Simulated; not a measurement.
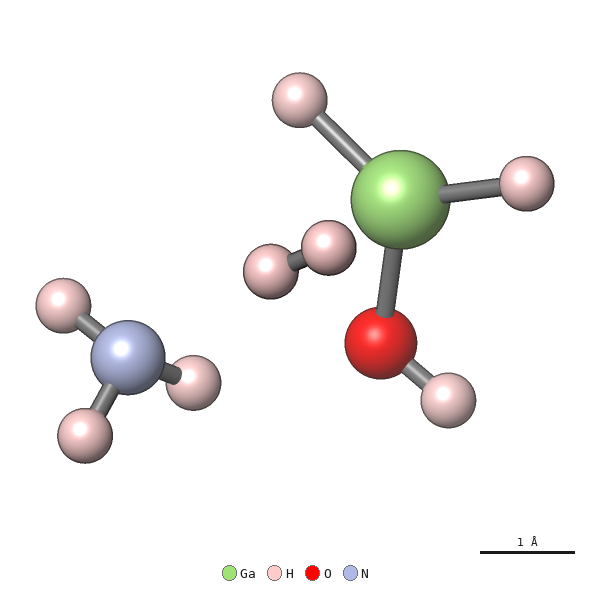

A ball-and-stick model of a molecule.

The computed structure is the end point of a PBE0-D4/def2-TZVP optimisation.

**Count the atoms of each element.**

GaH₈NO, 11 atoms: 1 gallium, 8 hydrogen, 1 nitrogen and 1 oxygen. Judged by distances it falls into 3 fragments: GaH3O, H2, NH3.

**How many bonds of each kind are drawn?**

3 N–H, 2 Ga–H, 1 O–H, 1 Ga–O, 1 H–H. Sticks follow a distance rule.

Cost: the PBE0-D4/def2-TZVP run behind this (11 atoms in its input) took 43 s (wall time) on 4 threads of Arm Neoverse V2. The host was shared, and the program was a development build.
